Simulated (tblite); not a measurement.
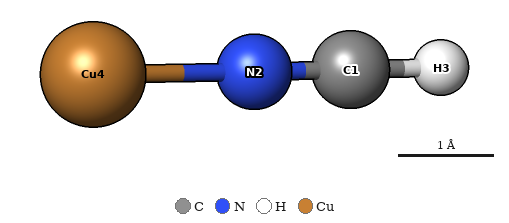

Fig. 1: The structure as given in the input (ball-and-stick view, seen at a tilt; atoms are numbered from 1 in the order of the input). Sticks mark near contacts.

Frequency calculation, with input and output: CHCuN (charge +1)

The run: frequency calculation of CHCuN, charge +1. Method and program: GFN2-xTB harmonic vibrations, gas phase (tblite 0.8.0).

## The input
```
{"job": {"kind": "ir", "xc": "GFN2-xTB", "basis": "xTB"}, "charge": 1, "multiplicity": 1}
C     -0.425412     0.025995     0.089770
N      0.207258    -0.340373    -0.784222
H     -1.016681     0.368736     0.906848
Cu     1.261735    -0.962038    -2.241971
```

The first line tells a small driver script what to run in tblite; the rest is the geometry in Å.

Run on 1 CPU thread, shared host.

Command:
```bash
OMP_NUM_THREADS=1 python <driver script> task.json out
```

## Output
```
mode    cm-1     km/mol
  1     158.6     40.96
  2     158.9     40.96
  3     275.5      0.48
  4     759.5     33.97
  5     759.7     33.96
  6    2270.7     21.92
  7    3230.9    152.82
ZPE 45.541  H(298)-E 59.180  G(298)-E -19.644 kJ/mol  S 264.37 J/(mol K)
```

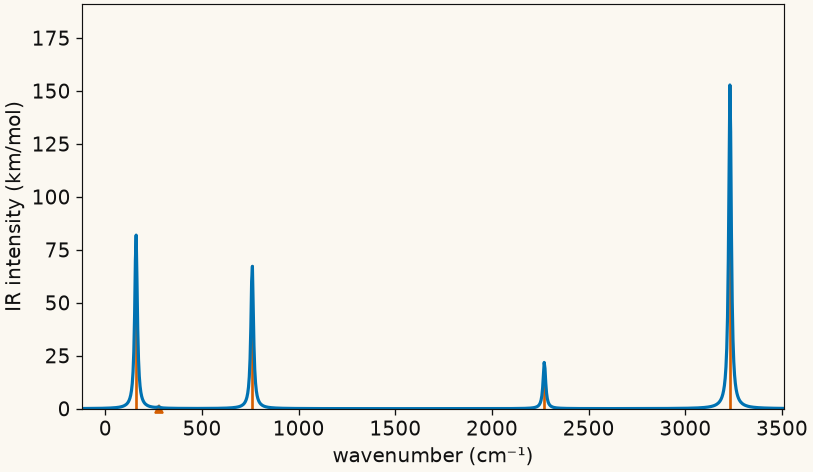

Fig. 2: Harmonic infrared spectrum, unscaled: sticks (degenerate modes added up, dark ones marked on the axis) with a Lorentzian envelope of 16 cm⁻¹ full width, scaled to the tallest stick. 7 modes from 159 to 3231 cm⁻¹, none imaginary. The strongest line is at 3231 cm⁻¹ (153 km/mol). All modes, in cm⁻¹ (km/mol): 159 (41), 159 (41), 276 (0.5), 760 (34), 760 (34), 2271 (22), 3231 (153).

## Summary

```csv
quantity,value
outcome,converged
total energy,−243.9095 eV
zero-point energy,10.8840 kcal/mol
peak memory,0.38 GiB
```

Run time: the GFN2-xTB harmonic vibrations run behind this (4 atoms in its input) took 0.13 s on one thread of Arm Neoverse N1. The machine was shared with other jobs.
